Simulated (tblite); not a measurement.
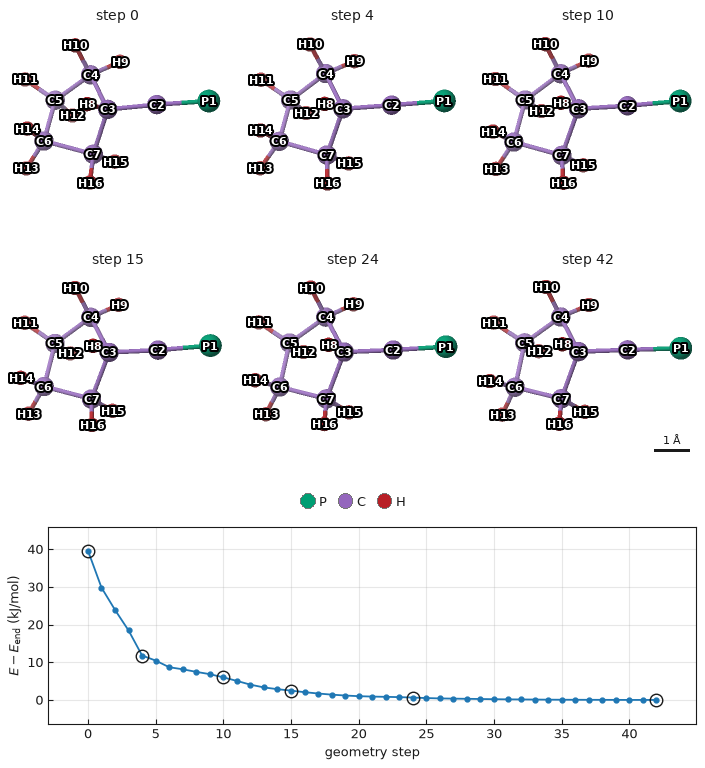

Frames of a relaxation of C$_{6}$H$_{9}$P, marked on the history of the run. The picture is a ball-and-stick view, seen at a tilt.

Computed with GFN2-xTB geometry optimisation, gas phase in tblite. 

> What happens along the run?

Over 42 geometry steps the energy falls by 39.6 kJ/mol. The atom that moves furthest after the best rigid fit is H14 (0.40 Å). Largest moves by element: H 0.40 Å, P 0.17 Å, C 0.14 Å. Near-neighbour distances that change, for instance: C3–C7 1.495 → 1.539 Å, C5–H12 1.119 → 1.091 Å, C3–H8 1.121 → 1.097 Å, C3–C4 1.530 → 1.550 Å. Bond angles that change, for instance: C6–C7–H16 106.1° → 113.3°, H15–C7–H16 115.6° → 108.6°, H13–C6–H14 115.3° → 108.4°. From step 0 to 4: H14 moves most (0.09 Å), energy −27.8 kJ/mol. From step 4 to 10: H14 moves most (0.09 Å), energy −5.79 kJ/mol. From step 10 to 15: H atoms move most (0.12 Å), energy −3.52 kJ/mol. From step 15 to 24: H15 moves most (0.10 Å), energy −1.84 kJ/mol. From step 24 to 42: P1 moves most (0.10 Å), energy −0.63 kJ/mol.

```tsv
step	E − E(0), kJ/mol
0	0.00
1	-9.81
2	-15.72
3	-21.17
4	-27.82
5	-29.15
6	-30.91
7	-31.46
8	-32.15
9	-32.76
10	-33.60
12	-35.54
13	-36.28
15	-37.13
17	-37.89
18	-38.18
20	-38.60
22	-38.77
23	-38.85
25	-39.09
27	-39.25
29	-39.34
30	-39.40
32	-39.46
34	-39.52
35	-39.54
37	-39.56
39	-39.58
40	-39.59
42	-39.59
```
